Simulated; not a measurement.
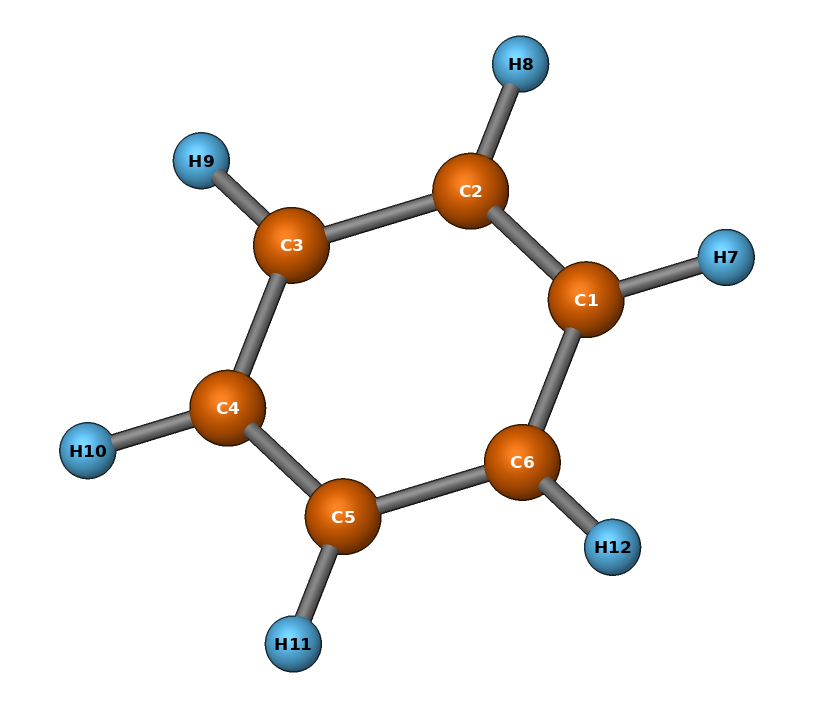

The questions are on Mulliken charges. The geometry was computed by an optimisation with PBE0-D4/def2-TZVP. No frequency run is at hand to confirm it as a minimum. Method: RKS PBE0-D4/def2-TZVP.

List the Mulliken charges.

| atom | value (e) |
| --- | --- |
| C1 | −0.12 |
| C2 | −0.12 |
| C3 | −0.12 |
| C4 | −0.12 |
| C5 | −0.12 |
| C6 | −0.12 |
| H7 | 0.12 |
| H8 | 0.12 |
| H9 | 0.12 |
| H10 | 0.12 |
| H11 | 0.12 |
| H12 | 0.12 |

Mulliken values depend strongly on the basis set and can even reverse the polarity of a bond.

The PBE0-D4/def2-TZVP relaxation behind this (12 atoms in its input) took 3.4 s on one NVIDIA H100 GPU, with 2 threads of AMD EPYC 7R13. The host and GPU were shared, so the time is rough. The program was a development build.
